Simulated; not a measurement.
**Single-point calculation, with input and output: C4H10O2**

C4H10O2 (1,3-butanediol), computed with HF/STO-3G, RHF.

A bond length was changed on purpose from its optimised value.

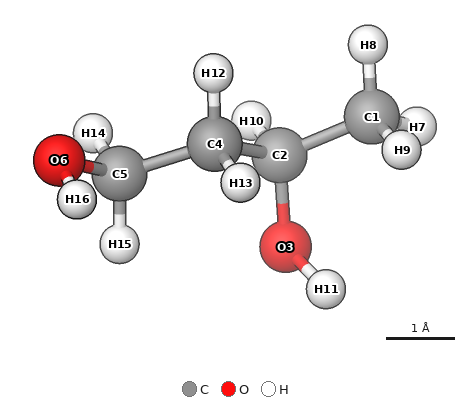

**Figure 1.** The structure (ball-and-stick view, seen at a tilt; atoms are numbered from 1 in the order of the input).

Input
```yaml
crystal:
  periodic: [false, false, false]
  atoms:
    - {symbol: C, position_ang: [-0.138591, -0.649355, 1.968301]}
    - {symbol: C, position_ang: [0.374769, -0.786345, 0.548751]}
    - {symbol: O, position_ang: [-0.343361, -1.784365, -0.161449]}
    - {symbol: C, position_ang: [0.367479, 0.540475, -0.195379]}
    - {symbol: C, position_ang: [1.002669, 0.457115, -1.569989]}
    - {symbol: O, position_ang: [1.026559, 1.703005, -2.237769]}
    - {symbol: H, position_ang: [-0.132401, -1.618275, 2.470531]}
    - {symbol: H, position_ang: [0.475639, 0.045755, 2.545271]}
    - {symbol: H, position_ang: [-1.165141, -0.266535, 1.971281]}
    - {symbol: H, position_ang: [1.402719, -1.165275, 0.577711]}
    - {symbol: H, position_ang: [-1.557830, -1.489380, -0.116170]}
    - {symbol: H, position_ang: [0.895879, 1.296585, 0.394271]}
    - {symbol: H, position_ang: [-0.672691, 0.885895, -0.288159]}
    - {symbol: H, position_ang: [2.048969, 0.154075, -1.473939]}
    - {symbol: H, position_ang: [0.498629, -0.309175, -2.170239]}
    - {symbol: H, position_ang: [0.120739, 1.964645, -2.419739]}
basis:
  gaussian:
    orbitals: STO-3G
total_charge: 0
hamiltonian:
  xc: hf
accuracy: high
output: {orbitals: {seedname: orbitals}}
```

Machine: 1 thread of Intel Xeon (Granite Rapids), 32 GiB of memory available, shared host.

Launch command:
```bash
dft run molecule.yaml --threads 1 --pin off --max-ram 3480MiB --events-out events.jsonl --progress --plain --runs-dir runs
```

What the program printed
```
Functional definition: HF
  name "HF"
  exchange = exact_x
  correlation = 0
897 factors; integrals over basis functions are off by at most 7.0e-9 eV
mean field evaluation 1: about -8242.9243 eV, gradient 3.1e1 eV
mean field evaluation 2: about -8243.3384 eV, gradient 3.1e1 eV
mean field evaluation 4: about -8246.8897 eV, gradient 1.7e0 eV
mean field evaluation 8: about -8246.8999 eV, gradient 2.6e-4 eV
mean field -8246.89988372 eV, -303.0679807771 hartree, gradient 1.5e-8 eV, S^2 0.000000; 0 other end points of the search recorded, 0 dependent functions left out
reference -8246.89988372 eV, -303.0679807771 hartree; 25, 25 occupied and 15, 15 virtual orbitals, 897 factors
Total energy: -8246.89988372 eV, -303.0679807771 hartree
```

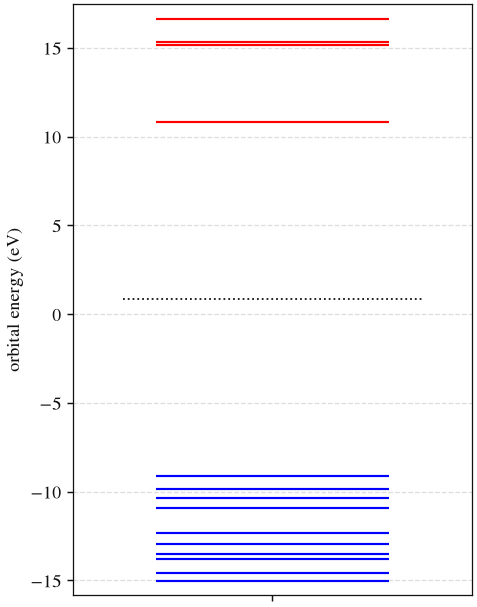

**Figure 2.** Orbital energies near the frontier; the dotted line parts filled from empty levels, and levels within 0.02 eV of each other stand side by side. Highest filled −9.10 eV, lowest empty 10.81 eV, 19.91 eV apart.

Key numbers

```json
{"quantity": "outcome", "value": "converged"}
{"quantity": "total energy", "value": "−303.067981 hartree"}
{"quantity": "basis functions", "value": "40"}
{"quantity": "SCF solution under orbital rotations", "value": "stable"}
{"quantity": "HOMO", "value": "−9.10 eV"}
{"quantity": "LUMO", "value": "10.81 eV"}
{"quantity": "peak memory", "value": "0.11 GiB"}
```

Timing: the run behind this (16 atoms in its input) took 0.46 s of wall time on one thread of Intel Xeon 6975P-C (Granite Rapids). The machine was shared, so the time is rough. The program was a development build.
